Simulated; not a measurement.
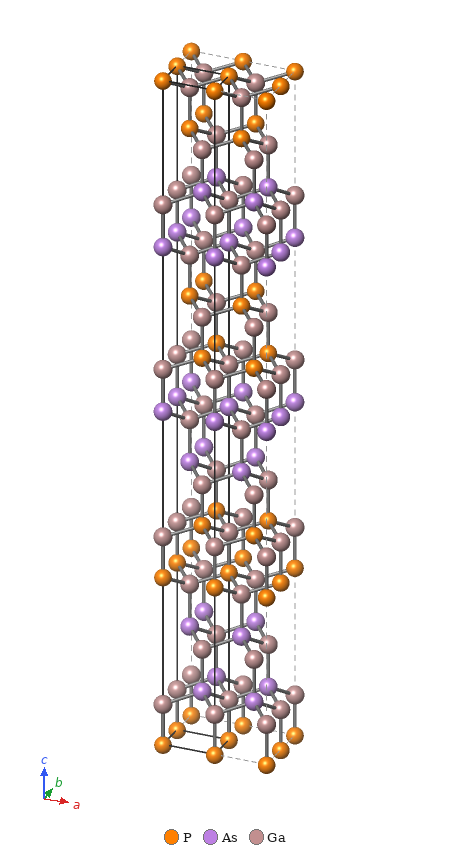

This ball-and-stick model is shown slightly off an axis. The picture spans 2×2×1 cells, one conventional unit cell being drawn with solid lines.

Ga2AsP, space group R3m (No. 160), a = 3.93 Å, b = 3.93 Å, c = 38.50 Å, α = 90.00°, β = 90.00°, γ = 120.00°.

Run with an electronic-structure code, difference of finished runs, DFT, r2SCAN, plane waves, PAW and these settings: plane-wave cutoff 500 eV.

### Does it come out as a metal, or with a gap?

A semiconductor at this level, with a gap of 1.45 eV.

The initial geometry was a structure type filled with these elements by a generator (whether the compound takes this form wasn't checked). Earlier steps of the study, as a rule a relaxation of our own, may have changed the cell and positions, so they can lie some per cent off the listed ones. It was run through an electronic-structure code as a DFT input.
